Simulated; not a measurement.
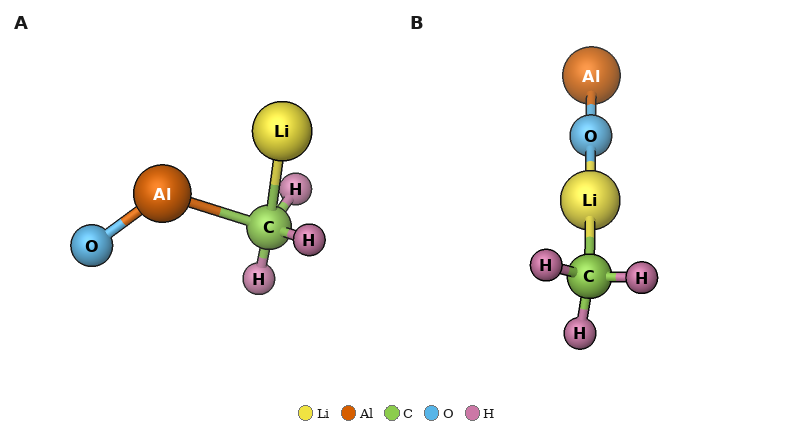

2 stationary structures of one formula. State: charge −1, singlet. Geometries: PBE0-D4/def2-TZVPD. Electronic energies: RHF-CCSD(T) (frozen core)/def2-TZVPPD, without zero-point energy. No frequency run is at hand to confirm each as a minimum. Each is one conformer, not always the lowest.

Question: Rank them by energy, lowest first.

Answer: B is lowest; A lies 46.4 kcal/mol above it (Cs).

Give E(B) − E(A) in kcal/mol at these levels too: PBE0-D4/def2-TZVPPD; PBE0-D4/def2-TZVPD; RHF-CCSD(T) (frozen core)/def2-TZVPPD; PBE-D4/def2-TZVPPD; ωB97M-V/def2-TZVPPD; r2SCAN-D4/def2-TZVPPD; B3LYP-D4/def2-TZVPPD.

| level | E(B) − E(A) (kcal/mol) |
| --- | --- |
| PBE0-D4/def2-TZVPPD | −44.2 |
| PBE0-D4/def2-TZVPD | −44.2 |
| RHF-CCSD(T) (frozen core)/def2-TZVPPD | −46.4 |
| PBE-D4/def2-TZVPPD | −40.4 |
| ωB97M-V/def2-TZVPPD | −51.0 |
| r2SCAN-D4/def2-TZVPPD | −41.5 |
| B3LYP-D4/def2-TZVPPD | −49.0 |

Timing: 14 timed runs behind this (inputs of 7 atoms) needed 1.4 to 77 s of wall time each (median 3.4 s), on 2 threads of Intel Xeon 6975P-C. The hosts were shared, and the program was a development build.
